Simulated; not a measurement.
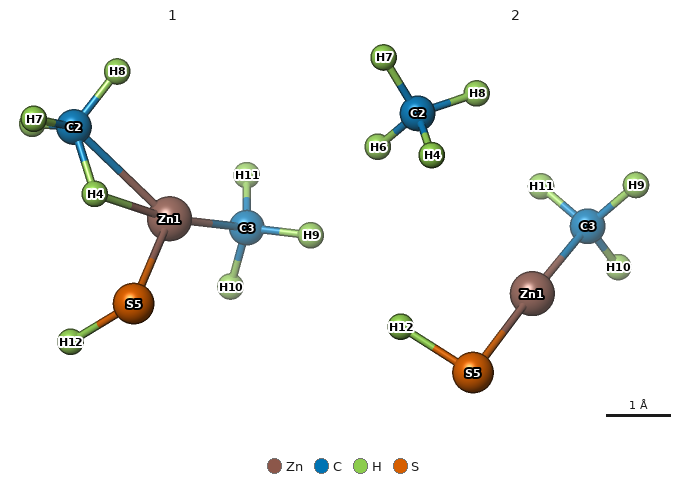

Two geometries of C$_{2}$H$_{8}$SZn (started from a transition state, displaced along its imaginary mode), drawn at one scale. One is the start of a relaxation, the other its converged end. The picture is a ball-and-stick view, seen from a free direction.

All numbers below come from an electronic-structure code, RKS PBE0-D4/def2-TZVP. Settings: force threshold 0.005 eV/Å; at most 200 steps.

Q: Which geometry has the lower energy?

A: Structure 2 is the relaxed one. Over 36 accepted moves (40 points after the start) the energy falls by 34.6 kcal/mol. The largest force component goes from 0.98 to 0.0039 eV/Å. The line search rejected the trial steps at points 19, 21, 22, 33 of the run, counted from 0. The forces were under the threshold at step 15 (counted from 0), but the run went on from there. The atom that moves furthest after the best rigid fit is Zn1 (1.22 Å). By element the largest moves are Zn 1.22 Å, S 1.17 Å, H 1.07 Å, C 0.22 Å. Some distances before and after: H4–S5 1.932 → 3.487 Å, Zn1–H4 1.766 → 3.232 Å, Zn1–C2 2.234 → 3.490 Å, Zn1–S5 2.377 → 2.179 Å. Bonds break, among them: Zn1–C2 (2.23 → 3.49 Å), Zn1–H4 (1.77 → 3.23 Å). Among the angles between lasting bonds that change: C3–Zn1–S5 136.5° → 178.2°, H4–C2–H7 87.6° → 109.2°, H4–C2–H8 122.8° → 109.8°.

Cost: the PBE0-D4/def2-TZVP run behind this (12 atoms in its input) took 85 s (wall time) on 8 threads of Arm Neoverse V2. Command: `dft run in.yaml --threads 8 --pin off --events-out ev --progress --plain --max-ram 19148MiB`. The host was shared, and the program was a development build.
